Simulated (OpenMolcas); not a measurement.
**One shape, several levels: HS (SMILES [SH])**

We compute a comparison of 3 runs (ROHF/3-21G, U-r2SCAN/3-21G, UPBE0/3-21G) of HS. 

The calculation is run with OpenMolcas 26.06.

**1. Starting point**

HS: 2 atoms, total charge 0, spin state doublet. SMILES: `[SH]`. The S1–H2 distance was set to 1.995 Å, away from the relaxed value.

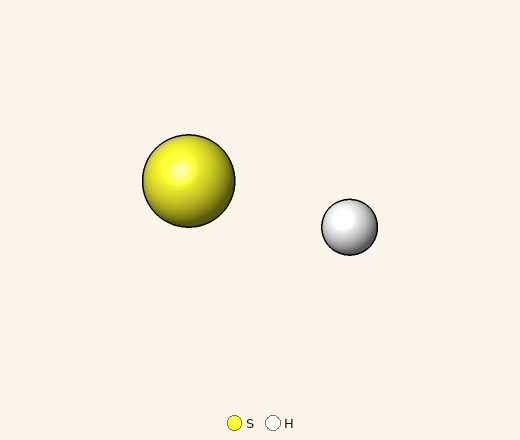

Viewed from a chosen angle; sulfur yellow, hydrogen white.

**2. A single-point energy at ROHF/3-21G (run 1)**

Contents of step1.input:

```
>>> EXPORT MOLCAS_PRINT=2

&GATEWAY
 BasLib=$CurrDir
 Coord
 2
 angstrom
 S        1.136061      -0.371353       0.584201
 H       -0.568010       0.185670      -0.292090
 Basis=3-21G
 Group=NoSym

&SEWARD

&SCF
 UHF
 Spin=2
 PrOrbitals=1 1

&RASSCF
 FileOrb=$Project.UnaOrb
 Spin=2
 Nactel=1 0 0
 Inactive=8
 Ras2=1
 OutOrbitals=Canonical
 OrbListing=Nothing
```

The basis set 3-21G is read from a file made from the Basis Set Exchange's data (not shown).

The run is started by

```sh
$ export MOLCAS_MEM=1860
$ pymolcas step1.input > step1.log
```

Standard output:

```text
--- Start Module: gateway ---
[...]
--- Stop Module: gateway /rc=_RC_ALL_IS_WELL_ ---
[...]
      Basis functions           15
[...]
--- Start Module: scf ---
[...]
       Convergence after  24 Iterations
[...]
::    Total SCF energy                               -396.0478055668
[...]
      Total spin, S                                     0.6915625988
[...]
--- Stop Module: scf /rc=_RC_ALL_IS_WELL_ ---
--- Start Module: rasscf ---
[...]
      Number of active orbitals                  1
[...]
      Spin quantum number                      0.5
[...]
      Active orbitals                            1
[...]
      Number of CSFs                             1
[...]
      Number of root(s) required                 1
[...]
      Convergence after  9 iterations
[...]
      printout of CI-coefficients larger than  0.05 for root  1
      energy=    -396.044165
      conf/sym  1     Coeff  Weight
             1  u   1.00000 1.00000
      Natural orbitals and occupation numbers for root  1
      sym 1:   1.000000
      ************************************************************************************************************************
      *                                                    Final results                                                     *
[...]
::    RASSCF root number  1 Total energy:   -396.04416465
[...]
      Total electronic charge=   17.000000
      Total            charge=   -0.000000
[...]
      Dipole Moment (debye):
      Origin of the operator (angstrom)=    1.0840   -0.3543    0.5574
                   X= -8.2567E-01               Y=  2.6989E-01               Z= -4.2459E-01           Total=  9.6688E-01
      Quadrupole Moment (debye*angstrom):
[...]
--- Stop Module: rasscf /rc=_RC_ALL_IS_WELL_ ---
[...]
```

Wall time 2.7 s (1 thread of Intel Xeon Platinum 8488C (Sapphire Rapids), shared host); peak memory 0.37 GiB.

**3. A single-point energy at U-r2SCAN/3-21G (run 2)**

Contents of calc.inp:

```
&GATEWAY
  BasLib = $CurrDir
  Coord
  2
  angstrom
  S        1.136061      -0.371353       0.584201
  H       -0.568010       0.185670      -0.292090
  Basis = 3-21G
  Group = NoSym

&SEWARD
  GridInput
  Grid=UltraFine
  End of Grid

&SCF
  UHF
  Spin = 2
  KSDFT = 2
  1.0 MGGA_X_R2SCAN
  1.0 MGGA_C_R2SCAN
  Thresholds = 1e-10 1e-07 1e-07 1e-05
  PrOrbitals = 1 1
```

The basis set 3-21G is read from a file made from the Basis Set Exchange's data (not shown).

The run is started by

```sh
$ export MOLCAS_MEM=1860
$ pymolcas calc.inp > calc.log
```

Standard output:

```text
--- Start Module: gateway ---
[...]
--- Stop Module: gateway /rc=_RC_ALL_IS_WELL_ ---
--- Start Module: seward ---
[...]
      Basis functions           15
--- Stop Module: seward /rc=_RC_ALL_IS_WELL_ ---
--- Start Module: scf ---
[...]
       Convergence after  25 Iterations
[...]
::    Total KS-DFT energy                            -396.6498417026
[...]
      Total spin, S                                     0.5277281369
[...]
      Total electronic charge=   17.000000
      Total            charge=   -0.000000
[...]
      Dipole Moment (debye):
      Origin of the operator (angstrom)=    1.0840   -0.3543    0.5574
                   X= -8.8815E-01               Y=  2.9032E-01               Z= -4.5672E-01           Total=  1.0400E+00
      Quadrupole Moment (debye*angstrom):
[...]
--- Stop Module: scf /rc=_RC_ALL_IS_WELL_ ---
[...]
```

Wall time 6.3 s (1 thread of Intel Xeon Platinum 8488C (Sapphire Rapids), shared host); peak memory 0.37 GiB.

**4. The energy at UPBE0/3-21G (run 3)**

Contents of calc.inp:

```
&GATEWAY
 BasLib = $CurrDir
 Coord
 2
 angstrom
 S        1.136061      -0.371353       0.584201
 H       -0.568010       0.185670      -0.292090
 Basis = 3-21G
 Group = NoSym

&SEWARD
 GridInput
 Grid=UltraFine
 End of Grid

&SCF
 UHF
 Spin = 2
 KSDFT = PBE0
 Thresholds = 1e-10 1e-07 1e-07 1e-05
 PrOrbitals = 1 1
```

The basis set 3-21G is read from a file made from the Basis Set Exchange's data (not shown).

The run is started by

```sh
$ export MOLCAS_MEM=1860
$ pymolcas calc.inp > calc.log
```

Standard output:

```text
--- Start Module: gateway ---
[...]
--- Stop Module: gateway /rc=_RC_ALL_IS_WELL_ ---
--- Start Module: seward ---
[...]
      Basis functions           15
--- Stop Module: seward /rc=_RC_ALL_IS_WELL_ ---
--- Start Module: scf ---
[...]
       Convergence after  12 Iterations
[...]
::    Total KS-DFT energy                            -396.5587251100
[...]
      Total spin, S                                     0.5278936434
[...]
      Total electronic charge=   17.000000
      Total            charge=   -0.000000
[...]
      Dipole Moment (debye):
      Origin of the operator (angstrom)=    1.0840   -0.3543    0.5574
                   X= -8.5330E-01               Y=  2.7892E-01               Z= -4.3879E-01           Total=  9.9923E-01
      Quadrupole Moment (debye*angstrom):
[...]
--- Stop Module: scf /rc=_RC_ALL_IS_WELL_ ---
[...]
```

It took 3.3 s on 1 thread of Intel Xeon Platinum 8488C (Sapphire Rapids), shared host; peak memory 0.37 GiB.

**5. All runs side by side**

```csv
run,level,integration grid,SCF convergence threshold,energy (Eh),dipole moment (D),wall time
1,ROHF/3-21G,–,–,-396.044165,0.97,2.7 s
2,U-r2SCAN/3-21G,UltraFine,1e-10,-396.649842,1.04,6.3 s
3,UPBE0/3-21G,UltraFine,1e-10,-396.558725,1.00,3.3 s
```

**6. Results**

| quantity | value |
| --- | --- |
| run 3: total energy | -396.55873 Eh |
| run 3: dipole moment | 1.00 D |
| run 3: HOMO energy (highest over α and β) | -7.21 eV |
| run 3: LUMO energy (lowest over α and β) | -4.46 eV |
| run 3: ⟨S²⟩ | 0.807 |

What this shows: The dipole moment runs from 0.97 D (ROHF/3-21G) to 1.04 D (U-r2SCAN/3-21G). Totals of different functionals can't be ranked against each other. All runs together took 12 s, the longest 6.3 s.
